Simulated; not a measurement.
# Run report: CH4F2OSi, molecular dynamics (part 1 of 4)

The run: molecular dynamics of CH4F2OSi. Method and program: RKS PBE-D4/STO-3G.

It belongs to a series of runs on one base structure; here: dynamics from the start. Figures and captions count atoms from 1; the log counts them from 0 in places.

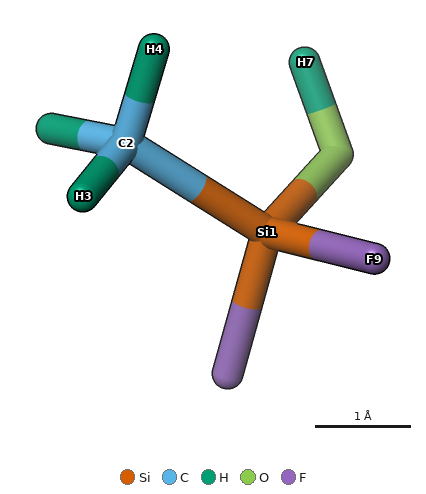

*The structure as given in the input (stick view, seen at a tilt; atoms are numbered from 1 in the order of the input).*

Bond lengths as drawn: C–H 1.10 Å, C–Si 1.90 Å, F–Si 1.65 Å, H–O 1.03 Å and O–Si 1.73 Å.

The input:
```yaml
crystal:
  periodic: [false, false, false]
  atoms:
    - { symbol: Si, position_ang: [-0.065457, -0.074094, -0.061692] }
    - { symbol: C, position_ang: [0.049921, -0.066049, 1.830646] }
    - { symbol: H, position_ang: [-0.952459, -0.03838, 2.289459] }
    - { symbol: H, position_ang: [0.562539, -0.967437, 2.206656] }
    - { symbol: H, position_ang: [0.607143, 0.814251, 2.192411] }
    - { symbol: O, position_ang: [1.473988, -0.100587, -0.840653] }
    - { symbol: H, position_ang: [2.109336, -0.416773, -0.09008] }
    - { symbol: F, position_ang: [-0.842097, 1.254272, -0.644087] }
    - { symbol: F, position_ang: [-0.955916, -1.357302, -0.585659] }
basis:
  gaussian: { orbitals: STO-3G }
hamiltonian:
  xc: pbe
  dispersion: d4
md:
  timestep: 0.25
  n_steps: 250
  ensemble: nvt_langevin
  temperature: 700.0
  initial_velocities: maxwell_boltzmann
  seed: 319774
  friction: 0.01
  temperature_schedule:
    - { n_steps: 62, end_temperature: 700.0 }
    - { n_steps: 188, end_temperature: 1400.0 }
```

Machine: 1 thread of AMD EPYC (Zen 5), 32 GiB of memory available, shared host.

Command:
```bash
dft run input.yaml --threads 1 --pin off --max-ram 2048MiB --backend cpu --events-out ev --progress --plain --runs-dir out
```

Log:
```
Engine: dft, x86_64-unknown-linux-gnu
Functional definition: PBE
  parameter kappa = 0.804
  parameter beta = 0.06672455060314922
  exchange = pbe_x(kappa = kappa, mu = beta*pi^2/3)
  correlation = pbe_c(beta = beta)
472 factors; integrals over basis functions are off by at most 1.0e-5 eV
mean field evaluation 1: about -16234.1079 eV, gradient 3.0e1 eV
mean field evaluation 2: about -16230.3600 eV, gradient 4.7e1 eV
mean field evaluation 4: about -16237.3517 eV, gradient 2.0e0 eV
mean field evaluation 8: about -16237.2999 eV, gradient 3.7e-2 eV
mean field -16237.29994913 eV, -596.7097670934 hartree, gradient 3.8e-5 eV, S^2 0.000000; 0 other end points of the search recorded, 0 dependent functions left out
the calculation of the forces begins
reference -16237.29996796 eV, -596.7097677853 hartree; 25, 25 occupied and 8, 8 virtual orbitals, 472 factors
md step     0: t =     0.00 fs  T =   622.2 K (target 700.0 K)  F+E_penalty+E_count = -16237.46358665 eV  E_kin = 0.723856 eV  (22 SCF iters)
these checks for a lower state are left out or cut short: starts, cluster_reference, orbital_swaps, neighbouring_geometries, increment
472 factors; integrals over basis functions are off by at most 1.0e-5 eV
mean field evaluation 16: about -16237.3606 eV, gradient 1.4e-3 eV
mean field -16237.29649557 eV, -596.7096401773 hartree, gradient 1.3e-5 eV, S^2 0.000000; 0 other end points of the search recorded, 0 dependent functions left out
the calculation of the forces begins
reference -16237.29651442 eV, -596.7096408701 hartree; 25, 25 occupied and 8, 8 virtual orbitals, 472 factors
md step     1: t =     0.25 fs  T =   612.7 K (target 700.0 K)  F+E_penalty+E_count = -16237.46008753 eV  E_kin = 0.712774 eV  (28 SCF iters)
[... from here on the SCF iterations and repeated set-up lines of each step are left out, up to the last step ...]
md step     2: t =     0.50 fs  T =   601.0 K (target 700.0 K)  F+E_penalty+E_count = -16237.44998350 eV  E_kin = 0.699201 eV  (27 SCF iters)
md step     3: t =     0.75 fs  T =   621.3 K (target 700.0 K)  F+E_penalty+E_count = -16237.43443277 eV  E_kin = 0.722782 eV  (27 SCF iters)
md step     4: t =     1.00 fs  T =   626.3 K (target 700.0 K)  F+E_penalty+E_count = -16237.41408202 eV  E_kin = 0.728606 eV  (27 SCF iters)
md step     5: t =     1.25 fs  T =   611.7 K (target 700.0 K)  F+E_penalty+E_count = -16237.38949468 eV  E_kin = 0.711564 eV  (27 SCF iters)
md step     6: t =     1.50 fs  T =   574.0 K (target 700.0 K)  F+E_penalty+E_count = -16237.36294553 eV  E_kin = 0.667754 eV  (21 SCF iters)
md step     7: t =     1.75 fs  T =   570.8 K (target 700.0 K)  F+E_penalty+E_count = -16237.33547291 eV  E_kin = 0.663979 eV  (20 SCF iters)
md step     8: t =     2.00 fs  T =   548.2 K (target 700.0 K)  F+E_penalty+E_count = -16237.30814357 eV  E_kin = 0.637734 eV  (19 SCF iters)
md step     9: t =     2.25 fs  T =   539.7 K (target 700.0 K)  F+E_penalty+E_count = -16237.28449770 eV  E_kin = 0.627900 eV  (19 SCF iters)
md step    10: t =     2.50 fs  T =   520.1 K (target 700.0 K)  F+E_penalty+E_count = -16237.26477269 eV  E_kin = 0.605075 eV  (20 SCF iters)
md step    11: t =     2.75 fs  T =   494.1 K (target 700.0 K)  F+E_penalty+E_count = -16237.24887685 eV  E_kin = 0.574779 eV  (20 SCF iters)
md step    12: t =     3.00 fs  T =   469.3 K (target 700.0 K)  F+E_penalty+E_count = -16237.23680181 eV  E_kin = 0.545980 eV  (20 SCF iters)
md step    13: t =     3.25 fs  T =   466.8 K (target 700.0 K)  F+E_penalty+E_count = -16237.22687714 eV  E_kin = 0.543085 eV  (20 SCF iters)
md step    14: t =     3.50 fs  T =   483.0 K (target 700.0 K)  F+E_penalty+E_count = -16237.21803438 eV  E_kin = 0.561890 eV  (20 SCF iters)
md step    15: t =     3.75 fs  T =   469.0 K (target 700.0 K)  F+E_penalty+E_count = -16237.20982372 eV  E_kin = 0.545573 eV  (21 SCF iters)
md step    16: t =     4.00 fs  T =   495.9 K (target 700.0 K)  F+E_penalty+E_count = -16237.20240986 eV  E_kin = 0.576957 eV  (21 SCF iters)
md step    17: t =     4.25 fs  T =   500.8 K (target 700.0 K)  F+E_penalty+E_count = -16237.19463601 eV  E_kin = 0.582590 eV  (21 SCF iters)
md step    18: t =     4.50 fs  T =   473.2 K (target 700.0 K)  F+E_penalty+E_count = -16237.18688355 eV  E_kin = 0.550439 eV  (22 SCF iters)
md step    19: t =     4.75 fs  T =   480.6 K (target 700.0 K)  F+E_penalty+E_count = -16237.17989764 eV  E_kin = 0.559075 eV  (23 SCF iters)
md step    20: t =     5.00 fs  T =   479.4 K (target 700.0 K)  F+E_penalty+E_count = -16237.17299823 eV  E_kin = 0.557728 eV  (22 SCF iters)
md step    21: t =     5.25 fs  T =   469.7 K (target 700.0 K)  F+E_penalty+E_count = -16237.16591867 eV  E_kin = 0.546429 eV  (21 SCF iters)
md step    22: t =     5.50 fs  T =   464.5 K (target 700.0 K)  F+E_penalty+E_count = -16237.15881093 eV  E_kin = 0.540377 eV  (21 SCF iters)
md step    23: t =     5.75 fs  T =   456.2 K (target 700.0 K)  F+E_penalty+E_count = -16237.15104927 eV  E_kin = 0.530707 eV  (21 SCF iters)
md step    24: t =     6.00 fs  T =   458.5 K (target 700.0 K)  F+E_penalty+E_count = -16237.14264635 eV  E_kin = 0.533386 eV  (21 SCF iters)
md step    25: t =     6.25 fs  T =   456.6 K (target 700.0 K)  F+E_penalty+E_count = -16237.13582132 eV  E_kin = 0.531177 eV  (21 SCF iters)
md step    26: t =     6.50 fs  T =   470.8 K (target 700.0 K)  F+E_penalty+E_count = -16237.13133543 eV  E_kin = 0.547730 eV  (21 SCF iters)
md step    27: t =     6.75 fs  T =   466.1 K (target 700.0 K)  F+E_penalty+E_count = -16237.13005847 eV  E_kin = 0.542187 eV  (21 SCF iters)
md step    28: t =     7.00 fs  T =   481.1 K (target 700.0 K)  F+E_penalty+E_count = -16237.13364227 eV  E_kin = 0.559641 eV  (21 SCF iters)
md step    29: t =     7.25 fs  T =   477.2 K (target 700.0 K)  F+E_penalty+E_count = -16237.14083496 eV  E_kin = 0.555088 eV  (21 SCF iters)
md step    30: t =     7.50 fs  T =   495.1 K (target 700.0 K)  F+E_penalty+E_count = -16237.15197591 eV  E_kin = 0.575979 eV  (21 SCF iters)
md step    31: t =     7.75 fs  T =   510.4 K (target 700.0 K)  F+E_penalty+E_count = -16237.16707979 eV  E_kin = 0.593807 eV  (21 SCF iters)
md step    32: t =     8.00 fs  T =   540.9 K (target 700.0 K)  F+E_penalty+E_count = -16237.18381522 eV  E_kin = 0.629204 eV  (21 SCF iters)
md step    33: t =     8.25 fs  T =   582.0 K (target 700.0 K)  F+E_penalty+E_count = -16237.20177031 eV  E_kin = 0.677083 eV  (21 SCF iters)
md step    34: t =     8.50 fs  T =   591.9 K (target 700.0 K)  F+E_penalty+E_count = -16237.21993057 eV  E_kin = 0.688628 eV  (21 SCF iters)
md step    35: t =     8.75 fs  T =   587.4 K (target 700.0 K)  F+E_penalty+E_count = -16237.23660131 eV  E_kin = 0.683385 eV  (21 SCF iters)
md step    36: t =     9.00 fs  T =   594.0 K (target 700.0 K)  F+E_penalty+E_count = -16237.25169434 eV  E_kin = 0.691044 eV  (21 SCF iters)
md step    37: t =     9.25 fs  T =   623.1 K (target 700.0 K)  F+E_penalty+E_count = -16237.26426313 eV  E_kin = 0.724867 eV  (21 SCF iters)
md step    38: t =     9.50 fs  T =   617.3 K (target 700.0 K)  F+E_penalty+E_count = -16237.27367012 eV  E_kin = 0.718130 eV  (27 SCF iters)
md step    39: t =     9.75 fs  T =   607.9 K (target 700.0 K)  F+E_penalty+E_count = -16237.27982754 eV  E_kin = 0.707197 eV  (27 SCF iters)
md step    40: t =    10.00 fs  T =   631.6 K (target 700.0 K)  F+E_penalty+E_count = -16237.28261499 eV  E_kin = 0.734777 eV  (21 SCF iters)
md step    41: t =    10.25 fs  T =   641.2 K (target 700.0 K)  F+E_penalty+E_count = -16237.28233565 eV  E_kin = 0.745942 eV  (23 SCF iters)
md step    42: t =    10.50 fs  T =   643.5 K (target 700.0 K)  F+E_penalty+E_count = -16237.27923052 eV  E_kin = 0.748650 eV  (26 SCF iters)
md step    43: t =    10.75 fs  T =   645.6 K (target 700.0 K)  F+E_penalty+E_count = -16237.27328670 eV  E_kin = 0.751024 eV  (26 SCF iters)
md step    44: t =    11.00 fs  T =   662.2 K (target 700.0 K)  F+E_penalty+E_count = -16237.26493668 eV  E_kin = 0.770329 eV  (26 SCF iters)
md step    45: t =    11.25 fs  T =   670.2 K (target 700.0 K)  F+E_penalty+E_count = -16237.25455779 eV  E_kin = 0.779659 eV  (26 SCF iters)
md step    46: t =    11.50 fs  T =   663.2 K (target 700.0 K)  F+E_penalty+E_count = -16237.24232517 eV  E_kin = 0.771557 eV  (26 SCF iters)
md step    47: t =    11.75 fs  T =   634.9 K (target 700.0 K)  F+E_penalty+E_count = -16237.22802038 eV  E_kin = 0.738655 eV  (26 SCF iters)
md step    48: t =    12.00 fs  T =   616.2 K (target 700.0 K)  F+E_penalty+E_count = -16237.21281608 eV  E_kin = 0.716820 eV  (26 SCF iters)
md step    49: t =    12.25 fs  T =   602.8 K (target 700.0 K)  F+E_penalty+E_count = -16237.19793711 eV  E_kin = 0.701215 eV  (26 SCF iters)
md step    50: t =    12.50 fs  T =   612.5 K (target 700.0 K)  F+E_penalty+E_count = -16237.18287925 eV  E_kin = 0.712491 eV  (26 SCF iters)
md step    51: t =    12.75 fs  T =   602.7 K (target 700.0 K)  F+E_penalty+E_count = -16237.16706763 eV  E_kin = 0.701122 eV  (26 SCF iters)
md step    52: t =    13.00 fs  T =   612.3 K (target 700.0 K)  F+E_penalty+E_count = -16237.15140626 eV  E_kin = 0.712325 eV  (26 SCF iters)
md step    53: t =    13.25 fs  T =   645.1 K (target 700.0 K)  F+E_penalty+E_count = -16237.13726903 eV  E_kin = 0.750457 eV  (26 SCF iters)
md step    54: t =    13.50 fs  T =   632.0 K (target 700.0 K)  F+E_penalty+E_count = -16237.12407908 eV  E_kin = 0.735225 eV  (26 SCF iters)
md step    55: t =    13.75 fs  T =   636.0 K (target 700.0 K)  F+E_penalty+E_count = -16237.11072503 eV  E_kin = 0.739899 eV  (26 SCF iters)
md step    56: t =    14.00 fs  T =   621.0 K (target 700.0 K)  F+E_penalty+E_count = -16237.09785954 eV  E_kin = 0.722450 eV  (26 SCF iters)
md step    57: t =    14.25 fs  T =   593.4 K (target 700.0 K)  F+E_penalty+E_count = -16237.08704888 eV  E_kin = 0.690354 eV  (26 SCF iters)
md step    58: t =    14.50 fs  T =   586.9 K (target 700.0 K)  F+E_penalty+E_count = -16237.07822742 eV  E_kin = 0.682774 eV  (26 SCF iters)
md step    59: t =    14.75 fs  T =   550.2 K (target 700.0 K)  F+E_penalty+E_count = -16237.07076855 eV  E_kin = 0.640056 eV  (23 SCF iters)
md step    60: t =    15.00 fs  T =   556.6 K (target 700.0 K)  F+E_penalty+E_count = -16237.06493909 eV  E_kin = 0.647569 eV  (27 SCF iters)
md step    61: t =    15.25 fs  T =   562.8 K (target 700.0 K)  F+E_penalty+E_count = -16237.06042172 eV  E_kin = 0.654678 eV  (26 SCF iters)
md step    62: t =    15.50 fs  T =   558.2 K (target 700.0 K)  F+E_penalty+E_count = -16237.05577771 eV  E_kin = 0.649393 eV  (26 SCF iters)
md step    63: t =    15.75 fs  T =   541.4 K (target 701.9 K)  F+E_penalty+E_count = -16237.05172632 eV  E_kin = 0.629857 eV  (21 SCF iters)
md step    64: t =    16.00 fs  T =   518.7 K (target 705.6 K)  F+E_penalty+E_count = -16237.04991752 eV  E_kin = 0.603438 eV  (21 SCF iters)
md step    65: t =    16.25 fs  T =   550.1 K (target 709.3 K)  F+E_penalty+E_count = -16237.04988731 eV  E_kin = 0.639946 eV  (21 SCF iters)
md step    66: t =    16.50 fs  T =   536.2 K (target 713.0 K)  F+E_penalty+E_count = -16237.05015064 eV  E_kin = 0.623749 eV  (20 SCF iters)
md step    67: t =    16.75 fs  T =   528.5 K (target 716.8 K)  F+E_penalty+E_count = -16237.05162098 eV  E_kin = 0.614818 eV  (21 SCF iters)
md step    68: t =    17.00 fs  T =   493.9 K (target 720.5 K)  F+E_penalty+E_count = -16237.05486963 eV  E_kin = 0.574629 eV  (21 SCF iters)
md step    69: t =    17.25 fs  T =   510.8 K (target 724.2 K)  F+E_penalty+E_count = -16237.05997196 eV  E_kin = 0.594219 eV  (21 SCF iters)
md step    70: t =    17.50 fs  T =   514.9 K (target 727.9 K)  F+E_penalty+E_count = -16237.06651465 eV  E_kin = 0.598984 eV  (21 SCF iters)
md step    71: t =    17.75 fs  T =   492.3 K (target 731.6 K)  F+E_penalty+E_count = -16237.07334444 eV  E_kin = 0.572704 eV  (21 SCF iters)
md step    72: t =    18.00 fs  T =   479.2 K (target 735.4 K)  F+E_penalty+E_count = -16237.08053531 eV  E_kin = 0.557468 eV  (21 SCF iters)
md step    73: t =    18.25 fs  T =   508.5 K (target 739.1 K)  F+E_penalty+E_count = -16237.08820574 eV  E_kin = 0.591548 eV  (21 SCF iters)
md step    74: t =    18.50 fs  T =   514.1 K (target 742.8 K)  F+E_penalty+E_count = -16237.09479236 eV  E_kin = 0.598046 eV  (21 SCF iters)
md step    75: t =    18.75 fs  T =   534.2 K (target 746.5 K)  F+E_penalty+E_count = -16237.09918840 eV  E_kin = 0.621456 eV  (21 SCF iters)
md step    76: t =    19.00 fs  T =   561.8 K (target 750.3 K)  F+E_penalty+E_count = -16237.10106250 eV  E_kin = 0.653534 eV  (26 SCF iters)
md step    77: t =    19.25 fs  T =   557.7 K (target 754.0 K)  F+E_penalty+E_count = -16237.10033990 eV  E_kin = 0.648800 eV  (26 SCF iters)
md step    78: t =    19.50 fs  T =   557.1 K (target 757.7 K)  F+E_penalty+E_count = -16237.09724286 eV  E_kin = 0.648120 eV  (26 SCF iters)
md step    79: t =    19.75 fs  T =   568.5 K (target 761.4 K)  F+E_penalty+E_count = -16237.09201951 eV  E_kin = 0.661368 eV  (26 SCF iters)
md step    80: t =    20.00 fs  T =   591.1 K (target 765.2 K)  F+E_penalty+E_count = -16237.08493616 eV  E_kin = 0.687681 eV  (23 SCF iters)
md step    81: t =    20.25 fs  T =   580.4 K (target 768.9 K)  F+E_penalty+E_count = -16237.07651186 eV  E_kin = 0.675251 eV  (26 SCF iters)
md step    82: t =    20.50 fs  T =   562.5 K (target 772.6 K)  F+E_penalty+E_count = -16237.06732327 eV  E_kin = 0.654395 eV  (26 SCF iters)
md step    83: t =    20.75 fs  T =   561.8 K (target 776.3 K)  F+E_penalty+E_count = -16237.05783237 eV  E_kin = 0.653596 eV  (26 SCF iters)
md step    84: t =    21.00 fs  T =   543.0 K (target 780.1 K)  F+E_penalty+E_count = -16237.04843794 eV  E_kin = 0.631683 eV  (26 SCF iters)
md step    85: t =    21.25 fs  T =   520.1 K (target 783.8 K)  F+E_penalty+E_count = -16237.03852273 eV  E_kin = 0.605011 eV  (26 SCF iters)
md step    86: t =    21.50 fs  T =   547.4 K (target 787.5 K)  F+E_penalty+E_count = -16237.02593675 eV  E_kin = 0.636836 eV  (26 SCF iters)
md step    87: t =    21.75 fs  T =   540.8 K (target 791.2 K)  F+E_penalty+E_count = -16237.00989686 eV  E_kin = 0.629100 eV  (26 SCF iters)
md step    88: t =    22.00 fs  T =   544.9 K (target 794.9 K)  F+E_penalty+E_count = -16236.99064660 eV  E_kin = 0.633903 eV  (26 SCF iters)
md step    89: t =    22.25 fs  T =   536.1 K (target 798.7 K)  F+E_penalty+E_count = -16236.96838617 eV  E_kin = 0.623724 eV  (26 SCF iters)
md step    90: t =    22.50 fs  T =   523.1 K (target 802.4 K)  F+E_penalty+E_count = -16236.94335748 eV  E_kin = 0.608560 eV  (26 SCF iters)
md step    91: t =    22.75 fs  T =   498.7 K (target 806.1 K)  F+E_penalty+E_count = -16236.91608141 eV  E_kin = 0.580172 eV  (27 SCF iters)
md step    92: t =    23.00 fs  T =   492.2 K (target 809.8 K)  F+E_penalty+E_count = -16236.88765175 eV  E_kin = 0.572544 eV  (21 SCF iters)
md step    93: t =    23.25 fs  T =   466.6 K (target 813.6 K)  F+E_penalty+E_count = -16236.85868709 eV  E_kin = 0.542775 eV  (21 SCF iters)
md step    94: t =    23.50 fs  T =   434.5 K (target 817.3 K)  F+E_penalty+E_count = -16236.83211176 eV  E_kin = 0.505428 eV  (20 SCF iters)
md step    95: t =    23.75 fs  T =   401.1 K (target 821.0 K)  F+E_penalty+E_count = -16236.81033241 eV  E_kin = 0.466639 eV  (20 SCF iters)
md step    96: t =    24.00 fs  T =   392.0 K (target 824.7 K)  F+E_penalty+E_count = -16236.79249952 eV  E_kin = 0.456048 eV  (20 SCF iters)
md step    97: t =    24.25 fs  T =   408.7 K (target 828.5 K)  F+E_penalty+E_count = -16236.77952871 eV  E_kin = 0.475464 eV  (20 SCF iters)
md step    98: t =    24.50 fs  T =   408.6 K (target 832.2 K)  F+E_penalty+E_count = -16236.77167364 eV  E_kin = 0.475304 eV  (21 SCF iters)
md step    99: t =    24.75 fs  T =   374.3 K (target 835.9 K)  F+E_penalty+E_count = -16236.76849819 eV  E_kin = 0.435411 eV  (20 SCF iters)
md step   100: t =    25.00 fs  T =   378.3 K (target 839.6 K)  F+E_penalty+E_count = -16236.76944748 eV  E_kin = 0.440136 eV  (25 SCF iters)
md step   101: t =    25.25 fs  T =   385.4 K (target 843.4 K)  F+E_penalty+E_count = -16236.77378730 eV  E_kin = 0.448307 eV  (21 SCF iters)
md step   102: t =    25.50 fs  T =   397.1 K (target 847.1 K)  F+E_penalty+E_count = -16236.78178585 eV  E_kin = 0.461928 eV  (21 SCF iters)
md step   103: t =    25.75 fs  T =   418.8 K (target 850.8 K)  F+E_penalty+E_count = -16236.79383021 eV  E_kin = 0.487252 eV  (21 SCF iters)
md step   104: t =    26.00 fs  T =   437.0 K (target 854.5 K)  F+E_penalty+E_count = -16236.80926639 eV  E_kin = 0.508368 eV  (21 SCF iters)
md step   105: t =    26.25 fs  T =   449.7 K (target 858.2 K)  F+E_penalty+E_count = -16236.82632995 eV  E_kin = 0.523202 eV  (21 SCF iters)
md step   106: t =    26.50 fs  T =   509.4 K (target 862.0 K)  F+E_penalty+E_count = -16236.84432502 eV  E_kin = 0.592559 eV  (21 SCF iters)
md step   107: t =    26.75 fs  T =   515.1 K (target 865.7 K)  F+E_penalty+E_count = -16236.86255364 eV  E_kin = 0.599255 eV  (21 SCF iters)
md step   108: t =    27.00 fs  T =   475.9 K (target 869.4 K)  F+E_penalty+E_count = -16236.87828418 eV  E_kin = 0.553685 eV  (21 SCF iters)
md step   109: t =    27.25 fs  T =   512.4 K (target 873.1 K)  F+E_penalty+E_count = -16236.89046220 eV  E_kin = 0.596057 eV  (21 SCF iters)
md step   110: t =    27.50 fs  T =   526.8 K (target 876.9 K)  F+E_penalty+E_count = -16236.89989624 eV  E_kin = 0.612805 eV  (21 SCF iters)
md step   111: t =    27.75 fs  T =   523.7 K (target 880.6 K)  F+E_penalty+E_count = -16236.90645228 eV  E_kin = 0.609255 eV  (21 SCF iters)
md step   112: t =    28.00 fs  T =   509.2 K (target 884.3 K)  F+E_penalty+E_count = -16236.91018644 eV  E_kin = 0.592374 eV  (21 SCF iters)
md step   113: t =    28.25 fs  T =   529.3 K (target 888.0 K)  F+E_penalty+E_count = -16236.91163650 eV  E_kin = 0.615708 eV  (21 SCF iters)
md step   114: t =    28.50 fs  T =   515.9 K (target 891.8 K)  F+E_penalty+E_count = -16236.91223551 eV  E_kin = 0.600128 eV  (21 SCF iters)
md step   115: t =    28.75 fs  T =   545.1 K (target 895.5 K)  F+E_penalty+E_count = -16236.91370937 eV  E_kin = 0.634181 eV  (21 SCF iters)
md step   116: t =    29.00 fs  T =   557.7 K (target 899.2 K)  F+E_penalty+E_count = -16236.91688290 eV  E_kin = 0.648824 eV  (20 SCF iters)
md step   117: t =    29.25 fs  T =   551.7 K (target 902.9 K)  F+E_penalty+E_count = -16236.92116440 eV  E_kin = 0.641860 eV  (20 SCF iters)
md step   118: t =    29.50 fs  T =   542.3 K (target 906.6 K)  F+E_penalty+E_count = -16236.92585682 eV  E_kin = 0.630903 eV  (20 SCF iters)
md step   119: t =    29.75 fs  T =   542.5 K (target 910.4 K)  F+E_penalty+E_count = -16236.93072242 eV  E_kin = 0.631084 eV  (20 SCF iters)
md step   120: t =    30.00 fs  T =   556.6 K (target 914.1 K)  F+E_penalty+E_count = -16236.93568880 eV  E_kin = 0.647572 eV  (20 SCF iters)
md step   121: t =    30.25 fs  T =   550.4 K (target 917.8 K)  F+E_penalty+E_count = -16236.93954404 eV  E_kin = 0.640340 eV  (20 SCF iters)
```

Timing: the PBE-D4/STO-3G dynamics run behind this (9 atoms in its input) needed 2.6 min on one thread of AMD EPYC 9R45 (Zen 5). The machine was shared, so the time is rough. The program was a development build.
